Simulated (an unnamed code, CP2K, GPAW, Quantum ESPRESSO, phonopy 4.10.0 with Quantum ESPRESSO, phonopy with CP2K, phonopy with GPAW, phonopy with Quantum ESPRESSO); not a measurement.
# TaAgTe3 (Pm-3m): frozen phonons in the unit cell

Is this structure of TaAgTe3 (Pm-3m) stable at the zone centre, and do the programs agree?

Calculated with Quantum ESPRESSO 7.5; DFT PBEsol, scalar-relativistic, plane waves, PseudoDojo norm-conserving pseudopotentials (first level).

The structure was built from a prototype and need not be the compound's stable phase.

## Step 1: The starting structure

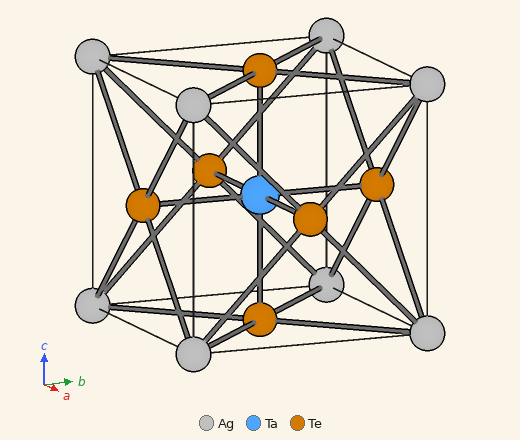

The cell as given, slightly off an axis (silver light grey, tantalum blue, tellurium orange). Some periodic images of atoms are drawn too.

As a file:

```cif
data_structure
_symmetry_space_group_name_H-M 'Pm-3m'
_symmetry_Int_Tables_number 221
_cell_length_a 5.5290
_cell_length_b 5.5290
_cell_length_c 5.5290
_cell_angle_alpha 90.000
_cell_angle_beta 90.000
_cell_angle_gamma 90.000
_cell_volume 169.02
loop_
_atom_site_label
_atom_site_type_symbol
_atom_site_symmetry_multiplicity
_atom_site_Wyckoff_symbol
_atom_site_fract_x
_atom_site_fract_y
_atom_site_fract_z
_atom_site_occupancy
Ag1 Ag 1 a 0.00000 0.00000 0.00000 1
Ta1 Ta 1 b 0.50000 0.50000 0.50000 1
Te1 Te 3 c 0.50000 0.50000 0.00000 1
```

## Step 2: A probe with smearing

A cheap run with smearing and empty bands tells whether the crystal has a gap, which sets the smearing width and the k meshes later on.

This step: DFT PBEsol, scalar-relativistic, plane waves, PAW; PAW set soft_1 (unnamed code).

Contents of input.yaml:

```yaml
crystal:
  lattice:
    - [5.529, 0.0, 0.0]
    - [0.0, 5.529, 0.0]
    - [0.0, 0.0, 5.529]
  atoms:
    - { symbol: Ag, position: [0.0, 0.0, 0.0] }
    - { symbol: Ta, position: [0.5, 0.5, 0.5] }
    - { symbol: Te, position: [0.5, 0.5, 0.0] }
    - { symbol: Te, position: [0.5, 0.0, 0.5] }
    - { symbol: Te, position: [0.0, 0.5, 0.5] }
kpoints:
  mp_grid: { grid: [4, 4, 4] }
hamiltonian:
  xc: pbesol
  pseudopotentials: { kind: paw, paw: { folder: soft_1 }, xc_functional: pbe }
scf:
  occupations: { method: gaussian, width: 0.1 }
output:
  forces: true
  stress: true
  eigenvalues: true
```

Launch:

```console
> dft run input.yaml --threads 4 --pin off --max-ram 9216MiB --backend cpu --events-out ev --progress --plain --runs-dir out
```

Numbers of over 12 decimals in the logs are rounded to 6 here.

Log:

```text
Engine: dft, aarch64-unknown-linux-gnu
Pseudopotentials: kind: paw
Pseudopotential: Ag, paw, valence charge 19, recommended cutoff 420 eV (normal), soft_1/Ag.paw
Pseudopotential: Ta, paw, valence charge 13, recommended cutoff 420 eV (normal), soft_1/Ta.paw
Pseudopotential: Te, paw, valence charge 16, recommended cutoff 420 eV (normal), soft_1/Te.paw
Functional definition: PBEsol
  exchange = pbesol_x
  correlation = pbesol_c
Crystal: 5 atoms, lattice volume = 169.021 Å³
Basis set: ecut = 420 eV, 3287 PW (Γ), exchange–correlation on 80×80×80 points (8 copies of the dense FFT grid, shifted against one another)
Bands: 48, of which v1, the nominal top of the filled ones, is band 40 counted from 1 (39 counted from 0)
Symmetry: 48 space group operations
Space group: Pm-3m (ITA 221), of the structure as read, at distance tolerance 5.5e-5 Å
k-points: 10 of 64
[...]
--- Forces (eV/Å), atoms counted from 1 ---
  atom   1  Ag     0.00000000    -0.00000000     0.00000000
  atom   2  Ta     0.00000000    -0.00000000     0.00000000
  atom   3  Te     0.00000000     0.00000000     0.00000000
  atom   4  Te     0.00000000    -0.00000000     0.00000000
  atom   5  Te     0.00000000    -0.00000000     0.00000000
  max |Σ_I F_I| component: 2.05e-28 eV/Å
--- Stress (GPa, compression-positive) ---
       -4.751392      -0.000000      -0.000000
        0.000000      -4.751392       0.000000
        0.000000       0.000000      -4.751392
  P = ⅓ Tr σ = -4.7514 GPa (-47.514 kbar)
--- Band table (eV; the first three rows and the last of 10) ---
  k-point 0: bands = [... 36 lower, 7.0527, 7.2771, 7.2788, 7.2788, 7.2788, 7.6566, 7.6566, 7.6566, ... 4 higher]
  k-point 1: bands = [... 36 lower, 6.0091, 6.9153, 7.2815, 7.4925, 7.4925, 8.1999, 8.7200, 8.7200, ... 4 higher]
  k-point 2: bands = [... 36 lower, 5.2680, 6.7988, 7.2843, 7.5895, 7.5895, 9.0321, 9.1677, 9.4167, ... 4 higher]
  k-point 9: bands = [... 36 lower, 4.4846, 7.3243, 8.4871, 8.4871, 8.4871, 9.2456, 9.2456, 9.2456, ... 4 higher]
[key lines of the parts left out:]
SCF converged after 9 iterations
Free energy (F): -38031.947799 eV
Fermi energy:    7.788521 eV
```

Run time: 2.3 s. Hardware: 4 threads of Arm Neoverse V1, shared host; peak memory 0.53 GiB.

Numbers from this step:

```
pressure          : -4.751 GPa
volume per atom   : 33.80 Å³
gap on the k-mesh : 0 eV
```

No gap opens on this mesh, so smearing is kept; the start stands at -4.8 GPa.

## Step 3: Relaxing the cell, Quantum ESPRESSO PBEsol

A level has its own equilibrium cell, which is sought here; levels that aren't relaxed below take the first one's cell. Plane waves with PseudoDojo NC potentials: the basis doesn't move with the atoms and converges with the cutoff.

This step: DFT PBEsol, scalar-relativistic, plane waves, PseudoDojo norm-conserving pseudopotentials (Quantum ESPRESSO 7.5).

Contents of relax.py:

```python
import os
import numpy as np
from ase.io import read, write
from ase.calculators.espresso import Espresso, EspressoProfile
from ase.constraints import FixSymmetry
from ase.optimize import BFGS
from ase.filters import FrechetCellFilter

def calculator(label):
    return Espresso(profile=EspressoProfile(command='mpirun -n 4 pw.x -nk 4', pseudo_dir=os.path.abspath('pseudo')), directory=label,
                    pseudopotentials={'Ag': 'Ag.upf', 'Ta': 'Ta.upf', 'Te': 'Te.upf'}, kpts=(6, 6, 6),
                    input_data=dict(ecutwfc=86.0, ecutrho=344.0, occupations='smearing', smearing='fd', degauss=0.00735, conv_thr=1e-10,
                                    mixing_beta=0.7, electron_maxstep=200, tprnfor=True, tstress=True, disk_io='none'))

atoms = read('POSCAR')
atoms.set_constraint(FixSymmetry(atoms, symprec=1e-3))
atoms.calc = calculator('relax')
opt = BFGS(FrechetCellFilter(atoms), trajectory='relax.traj')
if not opt.run(fmax=0.002, steps=80):
    raise RuntimeError('relaxation not converged')
print('cell', atoms.cell.cellpar().round(4), 'volume per atom', round(atoms.get_volume() / len(atoms), 4))
```

Contents of POSCAR:

```
Ag Ta Te
 1.0000000000000000
     5.5289999999999999    0.0000000000000000    0.0000000000000000
     0.0000000000000000    5.5289999999999999    0.0000000000000000
     0.0000000000000000    0.0000000000000000    5.5289999999999999
 Ag  Ta  Te 
   1   1   3
Direct
  0.0000000000000000  0.0000000000000000  0.0000000000000000
  0.5000000000000000  0.5000000000000000  0.5000000000000000
  0.5000000000000000  0.5000000000000000  0.0000000000000000
  0.5000000000000000  0.0000000000000000  0.5000000000000000
  0.0000000000000000  0.5000000000000000  0.5000000000000000
```

Launch:

```console
> python relax.py
```

Log:

```text
[clock times left out]
Step          Energy          fmax
BFGS:    0   -14528.847150        0.999625
BFGS:    1   -14528.888230        0.923459
BFGS:    2   -14529.098638        0.157654
BFGS:    3   -14529.104063        0.018980
BFGS:    4   -14529.104118        0.000309
cell [ 5.3496  5.3496  5.3496 90.     90.     90.    ] volume per atom 30.62
```

Step by step:

```csv
step,energy less that of the first step (eV),volume (Å³)
1,0.0000,169.02
2,-0.0411,167.58
3,-0.2515,151.04
4,-0.2569,153.35
5,-0.2570,153.10
```

```csv
"conventional cell, symmetrised",before,after,change
a (Å),5.529,5.350,-3.2 %
b (Å),5.529,5.350,-3.2 %
c (Å),5.529,5.350,-3.2 %
volume (Å³/atom),33.80,30.62,-9.4 %
```

Final coordinates:

```xyz
5
Lattice="5.3496 0.0000 0.0000 0.0000 5.3496 0.0000 0.0000 0.0000 5.3496" Properties=species:S:1:pos:R:3 pbc="T T T"
Ag    0.0000    0.0000    0.0000
Ta    2.6748    2.6748    2.6748
Te    2.6748    2.6748    0.0000
Te    2.6748    0.0000    2.6748
Te    0.0000    2.6748    2.6748
```

Numbers from this step:

* volume per atom: 30.62 Å³

The cutoff is raised for this step, since the stress converges more slowly than the forces and a low one would shrink the cell.

## Step 4: Displaced cells, Quantum ESPRESSO PBEsol (own cell)

At the zone centre all cells move alike, so single atoms of the unit cell are moved, by 0.02 Å along the few directions that symmetry leaves unlike.

Contents of forces.py:

```python
import os
import numpy as np
from ase.io import read, write
from ase.calculators.espresso import Espresso, EspressoProfile
from glob import glob

def calculator(label):
    return Espresso(profile=EspressoProfile(command='mpirun -n 4 pw.x -nk 4', pseudo_dir=os.path.abspath('pseudo')), directory=label,
                    pseudopotentials={'Ag': 'Ag.upf', 'Ta': 'Ta.upf', 'Te': 'Te.upf'}, kpts=(6, 6, 6),
                    input_data=dict(ecutwfc=74.0, ecutrho=296.0, occupations='smearing', smearing='fd', degauss=0.00735, conv_thr=1e-10,
                                    mixing_beta=0.7, electron_maxstep=200, tprnfor=True, tstress=False, disk_io='none'))

forces = []
for name in sorted(glob('POSCAR-*')):
    atoms = read(name, format='vasp')
    atoms.calc = calculator(name.replace('POSCAR', 'disp'))
    forces.append(atoms.get_forces())
    print(name, 'energy', round(atoms.get_potential_energy(), 6), 'eV  largest force', round(float(abs(forces[-1]).max()), 5), 'eV/A', flush=True)
np.save('forces.npy', np.array(forces))
```

Contents of POSCAR:

```
Ag Ta Te
 1.0000000000000000
     5.3496461000000028    0.0000000000000000    0.0000000000000000
     0.0000000000000000    5.3496461000000028    0.0000000000000000
     0.0000000000000000    0.0000000000000000    5.3496461000000028
 Ag  Ta  Te 
   1   1   3
Direct
  0.0000000000000000  0.0000000000000000  0.0000000000000000
  0.5000000000000000  0.5000000000000000  0.5000000000000000
  0.5000000000000000  0.5000000000000000  0.0000000000000000
  0.5000000000000000  0.0000000000000000  0.5000000000000000
  0.0000000000000000  0.5000000000000000  0.5000000000000000
```

Contents of displace.py:

```python
import phonopy
from phonopy.interface.calculator import read_crystal_structure, write_supercells_with_displacements

cell, info = read_crystal_structure('POSCAR', interface_mode='vasp')
ph = phonopy.Phonopy(cell, supercell_matrix=[1, 1, 1], primitive_matrix='P')
ph.generate_displacements(distance=0.02)
write_supercells_with_displacements('vasp', ph.supercell, ph.supercells_with_displacements)
ph.save('phonopy_disp.yaml')
print(len(ph.supercells_with_displacements), 'displaced supercells of', len(ph.supercell), 'atoms')
```

Launch:

```console
> python displace.py
> python forces.py
```

Log:

```text
POSCAR-001 energy -14529.087818 eV  largest force 0.01856 eV/A
POSCAR-002 energy -14529.086327 eV  largest force 0.19057 eV/A
POSCAR-003 energy -14529.086374 eV  largest force 0.19549 eV/A
```

The largest force components lie between 0.019 and 0.20 eV/Å.

## Step 5: Force constants by phonopy, Quantum ESPRESSO PBEsol (own cell)

Forces over shifts give the constants, symmetry fills in the rest, and the drift of the forces is removed so that the acoustic modes vanish at Γ.

Contents of phonons.py:

```python
import numpy as np
import phonopy

ph = phonopy.load('phonopy_disp.yaml', produce_fc=False, is_nac=False)
f = np.load('forces.npy')
ph.forces = f - f.mean(axis=1, keepdims=True)
ph.produce_force_constants()
ph.symmetrize_force_constants()
ph.run_qpoints([[0, 0, 0]])
print('THz', np.round(ph.qpoints.frequencies[0], 3))
ph.set_irreps([0, 0, 0], degeneracy_tolerance=0.05)
ph.show_irreps()
```

Launch:

```console
> python phonons.py
```

Log:

```text
THz [-2.146 -2.146 -2.146 -1.941 -1.941 -1.941 -0.    -0.     0.     0.308
  0.308  0.308  6.061  6.061  6.061]

-------------------------------
  Irreducible representations
-------------------------------
q-point: [0. 0. 0.]
Point group: m-3m
Point group at q-point: m-3m

Original rotation matrices:

     1         2         3         4         5         6
 --------  --------  --------  --------  --------  --------
  1  0  0  -1  0  0   0 -1  0   0  1  0  -1  0  0   1  0  0
  0  1  0   0 -1  0   1  0  0  -1  0  0   0 -1  0   0  1  0
  0  0  1   0  0 -1   0  0  1   0  0 -1   0  0  1   0  0 -1

     7         8         9        10        11        12
 --------  --------  --------  --------  --------  --------
  0  1  0   0 -1  0   1  0  0  -1  0  0   0 -1  0   0  1  0
 -1  0  0   1  0  0   0 -1  0   0  1  0  -1  0  0   1  0  0
  0  0  1   0  0 -1   0  0 -1   0  0  1   0  0 -1   0  0  1

    13        14        15        16        17        18
 --------  --------  --------  --------  --------  --------
 -1  0  0   1  0  0   0  1  0   0 -1  0   0  0  1   0  0 -1
  0  1  0   0 -1  0   1  0  0  -1  0  0   1  0  0  -1  0  0
  0  0 -1   0  0  1   0  0 -1   0  0  1   0  1  0   0 -1  0

    19        20        21        22        23        24
 --------  --------  --------  --------  --------  --------
  0  0  1   0  0 -1   0  0  1   0  0 -1   0  0  1   0  0 -1
  0 -1  0   0  1  0  -1  0  0   1  0  0   0  1  0   0 -1  0
  1  0  0  -1  0  0   0 -1  0   0  1  0  -1  0  0   1  0  0

    25        26        27        28        29        30
 --------  --------  --------  --------  --------  --------
  0  0 -1   0  0  1   0  0 -1   0  0  1   0  0 -1   0  0  1
  1  0  0  -1  0  0   0 -1  0   0  1  0  -1  0  0   1  0  0
  0 -1  0   0  1  0  -1  0  0   1  0  0   0  1  0   0 -1  0

    31        32        33        34        35        36
 --------  --------  --------  --------  --------  --------
  0  0 -1   0  0  1   0  1  0   0 -1  0   1  0  0  -1  0  0
[...]
37        38        39        40        41        42
 --------  --------  --------  --------  --------  --------
[...]
43        44        45        46        47        48
 --------  --------  --------  --------  --------  --------
[...]
Transformation matrix:

 1.000  0.000  0.000
 0.000  1.000  0.000
 0.000  0.000  1.000

Rotation matrices after transformation matrix:

     E         i        C4        S4       C4^2       sgh
 --------  --------  --------  --------  --------  --------
[...]
C4        S4       C4^2       sgh       C2        sgd
 --------  --------  --------  --------  --------  --------
[...]
C4^2       sgh       C2        sgd       C3        S6
 --------  --------  --------  --------  --------  --------
[...]
C2        sgd       C3        S6        C4        S4
 --------  --------  --------  --------  --------  --------
[...]
C3        S6        C2        sgd       C3        S6
 --------  --------  --------  --------  --------  --------
[...]
C4        S4        C3        S6        C4        S4
 --------  --------  --------  --------  --------  --------
[...]
0  1  0   0 -1  0   0  0  1   0  0 -1   0  0  1   0  0 -1
  1  0  0  -1  0  0   1  0  0  -1  0  0   0 -1  0   0  1  0

    C3        S6        C2        sgd       C3        S6
 --------  --------  --------  --------  --------  --------
  0 -1  0   0  1  0  -1  0  0   1  0  0   0 -1  0   0  1  0
  0  0  1   0  0 -1   0  0  1   0  0 -1   0  0 -1   0  0  1
 -1  0  0   1  0  0   0  1  0   0 -1  0   1  0  0  -1  0  0

    C2        sgd       C3        S6        C4        S4
 --------  --------  --------  --------  --------  --------
 -1  0  0   1  0  0   0  1  0   0 -1  0   1  0  0  -1  0  0
  0  0 -1   0  0  1   0  0 -1   0  0  1   0  0 -1   0  0  1
  0 -1  0   0  1  0  -1  0  0   1  0  0   0  1  0   0 -1  0

Character table:

  1 (  -2.146): T2u
    ( 3,   0.0) ( 3, 180.0) ( 1, 180.0) ( 1,   0.0) ( 1, 180.0) ( 1,   0.0)
    ( 1, 180.0) ( 1,   0.0) ( 1, 180.0) ( 1,   0.0) ( 1,   0.0) ( 1, 180.0)
    ( 1, 180.0) ( 1,   0.0) ( 1,   0.0) ( 1, 180.0) ( 0,   0.0) ( 0,   0.0)
    ( 1,   0.0) ( 1, 180.0) ( 0,   0.0) ( 0,   0.0) ( 1, 180.0) ( 1,   0.0)
    ( 0,   0.0) ( 0,   0.0) ( 1,   0.0) ( 1, 180.0) ( 0,   0.0) ( 0,   0.0)
    ( 1, 180.0) ( 1,   0.0) ( 0,   0.0) ( 0,   0.0) ( 1, 180.0) ( 1,   0.0)
    ( 0,   0.0) ( 0,   0.0) ( 1,   0.0) ( 1, 180.0) ( 0,   0.0) ( 0,   0.0)
    ( 1,   0.0) ( 1, 180.0) ( 0,   0.0) ( 0,   0.0) ( 1, 180.0) ( 1,   0.0)

  4 (  -1.941): T1u
    ( 3,   0.0) ( 3, 180.0) ( 1,   0.0) ( 1, 180.0) ( 1, 180.0) ( 1,   0.0)
    ( 1,   0.0) ( 1, 180.0) ( 1, 180.0) ( 1,   0.0) ( 1, 180.0) ( 1,   0.0)
    ( 1, 180.0) ( 1,   0.0) ( 1, 180.0) ( 1,   0.0) ( 0,   0.0) ( 0,   0.0)
    ( 1, 180.0) ( 1,   0.0) ( 0,   0.0) ( 0,   0.0) ( 1,   0.0) ( 1, 180.0)
    ( 0,   0.0) ( 0,   0.0) ( 1, 180.0) ( 1,   0.0) ( 0,   0.0) ( 0,   0.0)
    ( 1,   0.0) ( 1, 180.0) ( 0,   0.0) ( 0,   0.0) ( 1,   0.0) ( 1, 180.0)
    ( 0,   0.0) ( 0,   0.0) ( 1, 180.0) ( 1,   0.0) ( 0,   0.0) ( 0,   0.0)
    ( 1, 180.0) ( 1,   0.0) ( 0,   0.0) ( 0,   0.0) ( 1,   0.0) ( 1, 180.0)

  7 (  -0.000): T1u
[...]
10 (   0.308): T1u
[...]
13 (   6.061): T1u
    ( 3,   0.0) ( 3, 180.0) ( 1,   0.0) ( 1, 180.0) ( 1, 180.0) ( 1,   0.0)
    ( 1,   0.0) ( 1, 180.0) ( 1, 180.0) ( 1,   0.0) ( 1, 180.0) ( 1,   0.0)
    ( 1, 180.0) ( 1,   0.0) ( 1, 180.0) ( 1,   0.0) ( 0,   0.0) ( 0,   0.0)
    ( 1, 180.0) ( 1,   0.0) ( 0,   0.0) ( 0,   0.0) ( 1,   0.0) ( 1, 180.0)
    ( 0,   0.0) ( 0,   0.0) ( 1, 180.0) ( 1,   0.0) ( 0,   0.0) ( 0,   0.0)
    ( 1,   0.0) ( 1, 180.0) ( 0,   0.0) ( 0,   0.0) ( 1,   0.0) ( 1, 180.0)
    ( 0,   0.0) ( 0,   0.0) ( 1, 180.0) ( 1,   0.0) ( 0,   0.0) ( 0,   0.0)
    ( 1, 180.0) ( 1,   0.0) ( 0,   0.0) ( 0,   0.0) ( 1,   0.0) ( 1, 180.0)
```

Numbers from this step:

```yaml
highest_optical_zone_centre_mode_no_lo_to_term: 202.2 cm⁻¹
lowest_optical_zone_centre_mode: -71.59 cm⁻¹
```

No LO-TO term; unit eigenvectors of the mass-weighted matrix. The modes at Γ (shares of kinetic energy by element, %) (negative means imaginary):

```csv
mode,frequency (cm⁻¹),symmetry,Ag %,Ta %,Te %
1,-71.6,T2u,0,0,100
2,-71.6,T2u,0,0,100
3,-71.6,T2u,0,0,100
4,-64.8,T1u,57,4,40
5,-64.8,T1u,57,4,40
6,-64.8,T1u,57,4,40
7,0.0,T1u,16,27,57
8,0.0,T1u,16,27,57
9,0.0,T1u,16,27,57
10,10.3,T1u,27,45,28
11,10.3,T1u,27,45,28
12,10.3,T1u,27,45,28
13,202.2,T1u,0,24,76
14,202.2,T1u,0,24,76
15,202.2,T1u,0,24,76
```

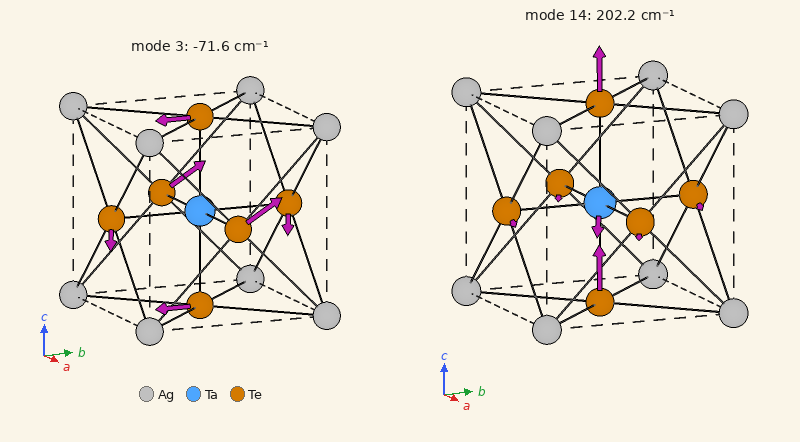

Displacement patterns of modes 3 and 14 at Γ; arrows are exaggerated. Some periodic images of atoms are drawn too.

The lowest optical mode at Γ is imaginary, 72i cm⁻¹.

## Step 6: Relaxing the cell, GPAW LDA

A level has its own equilibrium cell, which is sought here; levels that aren't relaxed below take the first one's cell. Plane waves don't move with the atoms and converge with the cutoff; the PAW setups add fixed atomic parts.

This step: DFT LDA, scalar-relativistic, plane waves, GPAW PAW setups (GPAW 26.7.0).

Contents of relax.py:

```python
import os
import numpy as np
from ase.io import read, write
from gpaw import GPAW, PW, FermiDirac
from ase.constraints import FixSymmetry
from ase.optimize import BFGS
from ase.filters import FrechetCellFilter

def calculator(label):
    return GPAW(mode=PW(650), xc='LDA', kpts={'size': (8, 8, 8), 'gamma': True}, occupations=FermiDirac(0.1),
                convergence={'forces': 1e-4, 'density': 1e-7}, maxiter=200, txt=label + '.txt')

atoms = read('POSCAR')
atoms.set_constraint(FixSymmetry(atoms, symprec=1e-3))
atoms.calc = calculator('relax')
opt = BFGS(FrechetCellFilter(atoms), trajectory='relax.traj')
if not opt.run(fmax=0.002, steps=80):
    raise RuntimeError('relaxation not converged')
print('cell', atoms.cell.cellpar().round(4), 'volume per atom', round(atoms.get_volume() / len(atoms), 4))
```

POSCAR is that of step 4.

Launch:

```console
> mpirun -n 4 gpaw python relax.py
```

Log:

```text
[clock times left out]
Step          Energy          fmax
BFGS:    0      -24.089363        0.432446
BFGS:    1      -24.096973        0.391748
BFGS:    2      -24.130353        0.020770
BFGS:    3      -24.130453        0.000920
cell [ 5.283  5.283  5.283 90.    90.    90.   ] volume per atom 29.4904
cell [ 5.283  5.283  5.283 90.    90.    90.   ] volume per atom 29.4904
cell [ 5.283  5.283  5.283 90.    90.    90.   ] volume per atom 29.4904
cell [ 5.283  5.283  5.283 90.    90.    90.   ] volume per atom 29.4904
```

The steps of the relaxation:

```csv
step,energy less that of the first step (eV),volume (Å³)
1,0.0000,153.10
2,-0.0076,152.53
3,-0.0410,147.19
4,-0.0411,147.45
```

```csv
"conventional cell, symmetrised",before,after,change
a (Å),5.350,5.283,-1.2 %
b (Å),5.350,5.283,-1.2 %
c (Å),5.350,5.283,-1.2 %
volume (Å³/atom),30.62,29.49,-3.7 %
```

Final coordinates:

```
Ag Ta Te
1.0
     5.28303    0.00000    0.00000
     0.00000    5.28303    0.00000
     0.00000    0.00000    5.28303
Ag Ta Te
1 1 3
Direct
  0.00000 0.00000 0.00000
  0.50000 0.50000 0.50000
  0.50000 0.50000 0.00000
  0.50000 0.00000 0.50000
  0.00000 0.50000 0.50000
```

Worked out from the results:

| Quantity | Value |
| --- | --- |
| volume per atom | 29.49 Å³ |

Its volume is 3.7 % below that of the first level. The cutoff is raised for this step, since the stress converges more slowly than the forces and a low one would shrink the cell.

(Continued in part 2 of 3.)

[Host names and launcher messages were left out of these logs when they were recorded.]

[Logs are printed without paths, hosts, clocks, repeated set-up lines and the standing remarks that a program may print on its own settings, such as how far it seeks lower states.]

[Hosts, paths, dates, database ids (printed as entryN), source tags and the programs' standing remarks are cut or masked in the printed files.]
